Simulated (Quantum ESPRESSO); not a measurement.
# Band structure of GaS

A single layer of GaS with a hexagonal cell, 4.6 Å from its lowest to its highest nuclei; a = 3.630 Å in the plane. These bands were computed with PBE in Quantum ESPRESSO (a plane-wave cutoff of 1415 eV). Dots are the computed points. Zero is the top of the valence band.

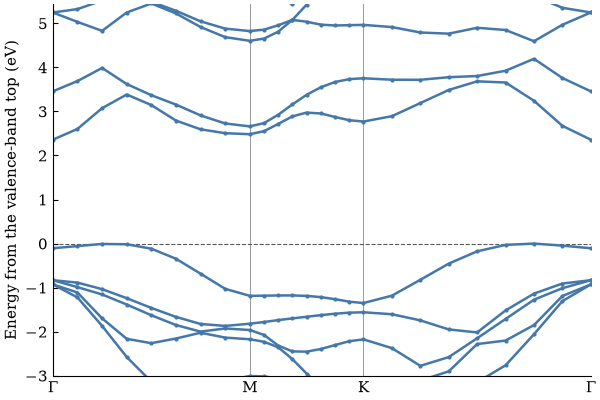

## Questions

1. Where on the path is the highest filled state?
2. Where is the bottom of the conduction band?
3. Is the gap on this path direct, and how large is it?

## Answers

1. Between Γ and K (about 25 % of the way from Γ). Another maximum, between Γ and M (about 25 % of the way from Γ), lies only 9 meV lower.
2. At Γ.
3. Indirect, 2.36 eV; the smallest vertical gap is 2.46 eV.

PBE as a rule gives too small a gap, so the measured one is probably larger.

Wall times in the study that this comes from, which may hold more runs than are used here (Quantum ESPRESSO's pw.x, PBE, GaS, 4 atoms, cutoff 104 Ry), all on 4 MPI ranks of Arm Neoverse V2, shared host:

| run | k-mesh | wall time |
| --- | --- | --- |
| SCF | 9×9×1 | 52 s |
| bands at fixed density | – | 29 s |

Each time is that of one step. Some steps read the files of earlier runs, which need not all be listed here.

[This study's Quantum ESPRESSO runs used version 7.5.]
